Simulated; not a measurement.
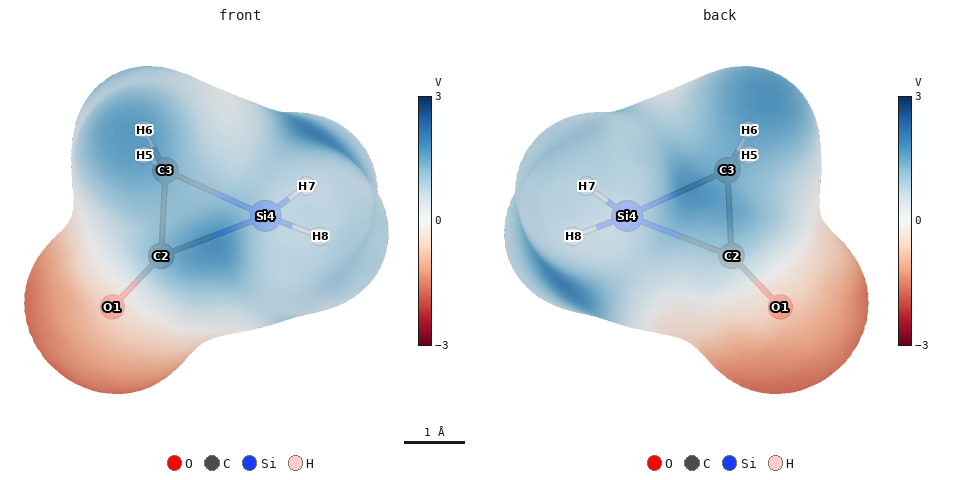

Figure. C₂H₄OSi (SMILES O=C1C[SiH2]1). The electrostatic potential painted on the density surface at 0.004 e/bohr³, seen from the front and from behind; the colour scale runs from red (negative) to blue (positive).

Geometry: PBE0-D4/def2-TZVP.

All numbers below come from RKS PBE0-D4/def2-TZVPP.

```
atom    x (Å)    y (Å)    z (Å)
   O  -0.3603   0.5723   2.1599
   C  -0.2426   0.2601   1.0173
   C   0.5816   0.6830  -0.1641
  Si  -0.4362  -0.8882  -0.4622
   H   1.6620   0.7284  -0.0340
   H   0.1870   1.5676  -0.6683
   H  -1.5509  -0.7809  -1.4312
   H   0.2514  -2.1996  -0.4732
```

Which sites attract a positive test charge, and which a negative one?

Answer. A positive charge is drawn to the negative regions and a negative charge to the positive ones. The most negative region (about −1.7 V) lies over O1, the most positive (about +2.2 V) over Si4. O1 is a likely acceptor of a hydrogen bond.

Cost: the PBE0-D4/def2-TZVPP single point behind this (8 atoms in its input) took 2.9 s on 2 threads of Arm Neoverse V1. Command: `dft run in.yaml --threads 2 --pin off --events-out ev --progress --plain --max-ram 4352MiB`. The host was shared, and the program was a development build.
